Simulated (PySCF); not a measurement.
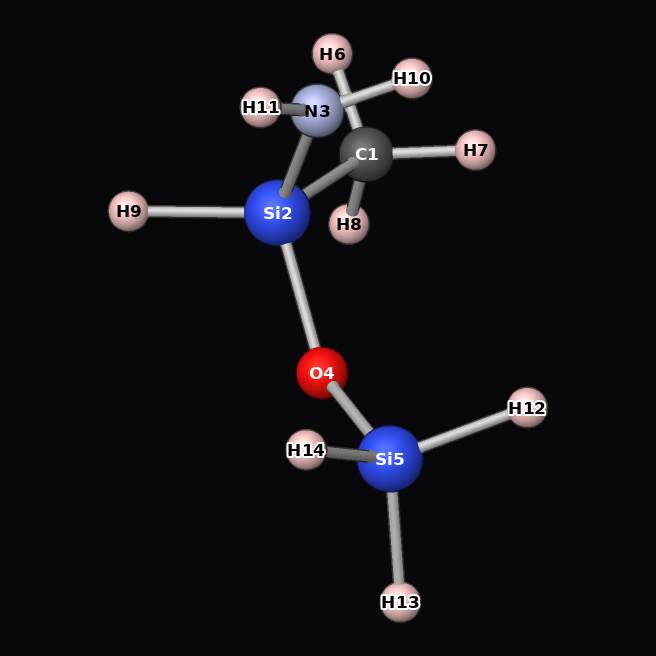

The questions are on isotropic NMR shieldings of the H atoms. The geometry was computed by an optimisation with PBE0-D3(BJ)/def2-SVP. No frequency run is at hand to confirm it as a minimum. Level of theory: GIAO PBE0/pcSseg-1 NMR shielding, non-relativistic, IEF-PCM acetone (PySCF 2.14.0).

Give the isotropic NMR shieldings of the H atoms atom by atom.

```json
{"atom": "H6", "σ (ppm)": "31.16"}
{"atom": "H7", "σ (ppm)": "30.89"}
{"atom": "H8", "σ (ppm)": "30.97"}
{"atom": "H9", "σ (ppm)": "26.57"}
{"atom": "H10", "σ (ppm)": "29.86"}
{"atom": "H11", "σ (ppm)": "29.68"}
{"atom": "H12", "σ (ppm)": "26.29"}
{"atom": "H13", "σ (ppm)": "26.47"}
{"atom": "H14", "σ (ppm)": "26.29"}
```

The PBE0/pcSseg-1 NMR shielding run behind this (14 atoms in its input) needed 12 s of wall time on one thread of Arm Neoverse V2, with a peak memory of 0.89 GiB. The host was shared with other jobs.
